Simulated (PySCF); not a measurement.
## Run report: C$_{7}$H$_{4}$FNO, spin–spin coupling calculation

C$_{7}$H$_{4}$FNO, SMILES N#Cc1cccc(O)c1F, computed with HSE06/def2-SVP indirect spin-spin coupling, non-relativistic, gas phase (PySCF 2.14.0).

The geometry comes from this level: GFN2-xTB. Figures and captions count atoms from 1; the log counts them from 0 in places.

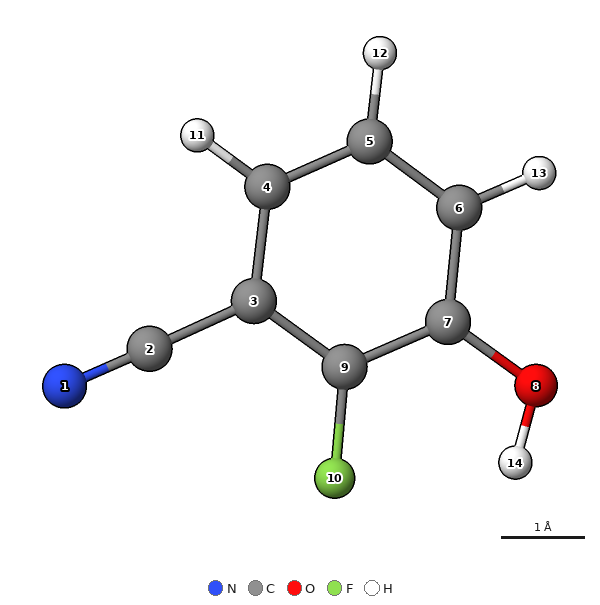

*The structure (ball-and-stick view, seen at a tilt; atoms are numbered from 1 in the order of the input).*

Bond lengths as drawn: C–C 1.38 to 1.41 Å, C–F 1.36 Å, C–H 1.08 Å, C–N 1.15 Å, C–O 1.35 Å and H–O 0.97 Å.

**The input**
```
{"job": {"kind": "j", "xc": "HSE06", "basis": "def2-SVP"}, "charge": 0, "multiplicity": 1}
N     -3.324810    -1.672469    -0.040188
C     -2.335207    -1.096218    -0.025559
C     -1.122716    -0.367000    -0.011075
C     -1.137552     1.028999    -0.021279
C      0.055145     1.726771    -0.013174
C      1.267764     1.060968     0.006040
C      1.309945    -0.330953     0.018663
O      2.500116    -0.966333     0.037437
C      0.102243    -1.025989     0.010531
F      0.157467    -2.380372     0.022131
H     -2.084981     1.544237    -0.035253
H      0.042407     2.805364    -0.023203
H      2.202555     1.597244     0.011446
H      2.366945    -1.924723     0.041315
```

The first line tells a small driver script what to run in PySCF; the rest is the geometry in Å.

Run as:
```bash
OMP_NUM_THREADS=1 python <driver script> task.json out
```

**Log**
```
coarse grid: 13320 points
cycle   1  E = -497.8639126853  dE =  1.871e+00  |g| = 8.005e-01  |ddm| = 5.030e+00
cycle   2  E = -497.4768284790  dE =  3.871e-01  |g| = 1.551e+00  |ddm| = 2.489e+00
cycle   3  E = -497.9771073630  dE = -5.003e-01  |g| = 2.713e-01  |ddm| = 1.831e+00
cycle   4  E = -497.9918594226  dE = -1.475e-02  |g| = 1.128e-01  |ddm| = 3.172e-01
cycle   5  E = -497.9944006165  dE = -2.541e-03  |g| = 3.381e-02  |ddm| = 1.196e-01
cycle   6  E = -497.9946737847  dE = -2.732e-04  |g| = 9.225e-03  |ddm| = 5.435e-02
cycle   7  E = -497.9946971046  dE = -2.332e-05  |g| = 3.283e-03  |ddm| = 1.509e-02
cycle   8  E = -497.9946999929  dE = -2.888e-06  |g| = 7.185e-04  |ddm| = 4.782e-03
final grid: 133752 points
cycle   9  E = -498.0705600348  dE = -2.859e-05  |g| = 9.090e-03  |ddm| = 5.465e-02
cycle  10  E = -498.0705333627  dE =  2.667e-05  |g| = 1.464e-02  |ddm| = 2.811e-02
cycle  11  E = -498.0705741227  dE = -4.076e-05  |g| = 1.126e-03  |ddm| = 1.875e-02
cycle  12  E = -498.0705744735  dE = -3.508e-07  |g| = 4.745e-04  |ddm| = 1.698e-03
cycle  13  E = -498.0705745440  dE = -7.053e-08  |g| = 1.622e-04  |ddm| = 5.051e-04
cycle  14  E = -498.0705745483  dE = -4.273e-09  |g| = 7.325e-05  |ddm| = 2.084e-04
cycle  15  E = -498.0705745497  dE = -1.352e-09  |g| = 1.705e-05  |ddm| = 8.802e-05
cycle  16  E = -498.0705745497  dE = -7.060e-11  |g| = 4.928e-06  |ddm| = 2.345e-05
```

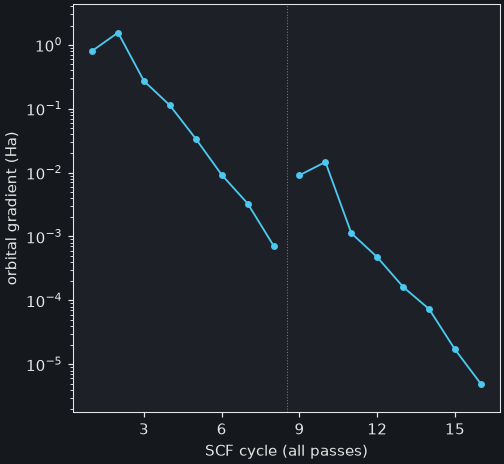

*Convergence of the self-consistent field: orbital gradient against the SCF cycle. The dotted line marks the change from a coarse to the final integration grid.*

The first 8 cycles use a coarse grid, the final grid takes over at cycle 9, and the field converges after 16 cycles in all.

```
converged SCF energy = -498.0705745497

Indirect spin-spin couplings (Hz)
  i      j    bonds     total        FC       PSO       DSO        SD
  0 N    9 F    4     -4.444    -2.135    -0.978     0.042    -1.373
  0 N   10 H    4      0.648     0.505     0.092     0.051         -
  0 N   11 H    5     -0.317    -0.329    -0.095     0.108         -
  0 N   12 H    6      0.463     0.430    -0.083     0.116         -
  1 C    9 F    3     -0.604     1.120    -1.210     0.218    -0.732
  1 C   10 H    3      6.981     6.832    -0.079     0.228         -
  1 C   11 H    4      0.227     0.286     0.187    -0.246         -
  1 C   12 H    5      1.060     1.145     0.197    -0.282         -
  2 C    9 F    2     48.997    59.409   -14.337     0.014     3.910
  2 C   10 H    2     -3.172    -2.146    -0.872    -0.154         -
  2 C   11 H    3     11.268    11.532     0.153    -0.417         -
  2 C   12 H    4     -3.253    -3.105     0.217    -0.364         -
  2 C   13 H    4      0.558     0.634     0.191    -0.267         -
  3 C    9 F    3     -3.854     0.435    -1.843    -0.306    -2.140
  3 C   10 H    1    233.006   232.106    -0.085     0.985         -
  3 C   11 H    2     -2.760    -1.535    -0.923    -0.302         -
  3 C   12 H    3     10.849    11.107     0.217    -0.474         -
  3 C   13 H    5     -0.691    -0.494     0.139    -0.336         -
  4 C    9 F    4     14.617     9.555     0.392    -0.286     4.956
  4 C   10 H    2     -3.897    -2.671    -0.909    -0.317         -
  4 C   11 H    1    229.263   228.363    -0.028     0.929         -
  4 C   12 H    2     -4.856    -3.642    -0.897    -0.316         -
  4 C   13 H    4      1.710     1.886     0.268    -0.445         -
  5 C    9 F    3     -1.096    -2.947     3.069    -0.319    -0.899
  5 C   10 H    3     10.424    10.681     0.213    -0.469         -
  5 C   11 H    2     -2.702    -1.490    -0.922    -0.290         -
  5 C   12 H    1    228.589   227.611    -0.032     1.010         -
  5 C   13 H    3      8.753     9.142     0.315    -0.705         -
  6 C    9 F    2     41.973    52.495   -14.070     0.056     3.491
  6 C   10 H    4     -3.371    -3.270     0.238    -0.339         -
  6 C   11 H    3     11.829    12.035     0.187    -0.393         -
  6 C   12 H    2     -6.467    -5.334    -1.028    -0.106         -
  6 C   13 H    2     -2.116    -1.276    -0.434    -0.406         -
  7 O    9 F    3      5.182     5.293     2.087    -0.002    -2.196
  7 O   10 H    5      0.812     0.740    -0.122     0.194         -
  7 O   11 H    4     -1.296    -1.357    -0.119     0.180         -
  7 O   12 H    3     -2.773    -2.923     0.199    -0.048         -
  7 O   13 H    1    -93.304   -83.696    -9.148    -0.460         -
  8 C    9 F    1   -421.920  -429.449     2.216     1.143     4.171
  8 C   10 H    3     11.616    11.779     0.209    -0.373         -
  8 C   11 H    4     -3.941    -3.872     0.261    -0.330         -
  8 C   12 H    3      9.639     9.784     0.243    -0.388         -
  8 C   13 H    3      4.297     4.583    -0.548     0.261         -
  9 F   10 H    4      6.690     7.882     0.328    -1.376    -0.145
  9 F   11 H    5     -4.238    -3.443     0.723    -1.383    -0.135
  9 F   12 H    4     10.074    10.456     1.310    -1.446    -0.247
  9 F   13 H    4     -6.282    -5.919    -2.167     2.374    -0.570
 10 H   11 H    3      5.388     5.578     0.159    -0.350         -
 10 H   12 H    4      0.177     0.779     1.185    -1.787         -
 10 H   13 H    6     -0.334     0.154     0.940    -1.429         -
 11 H   12 H    3      5.745     5.936     0.158    -0.349         -
 11 H   13 H    5     -0.175     0.394     1.156    -1.725         -
 12 H   13 H    4     -0.936    -0.105     1.809    -2.639         -
```

**Summary**

- outcome: converged
- total energy: −498.070575 hartree
- HOMO: −6.90 eV
- LUMO: −1.99 eV
- dipole moment: 3.94 D
- hardware: 1 CPU thread, shared host
- wall time: 46 s
- peak memory: 0.86 GiB

Settings chosen away from the usual ones: HSE06/def2-SVP.

Hardware: one thread of Intel Xeon Platinum 8488C. The machine was shared with other jobs.
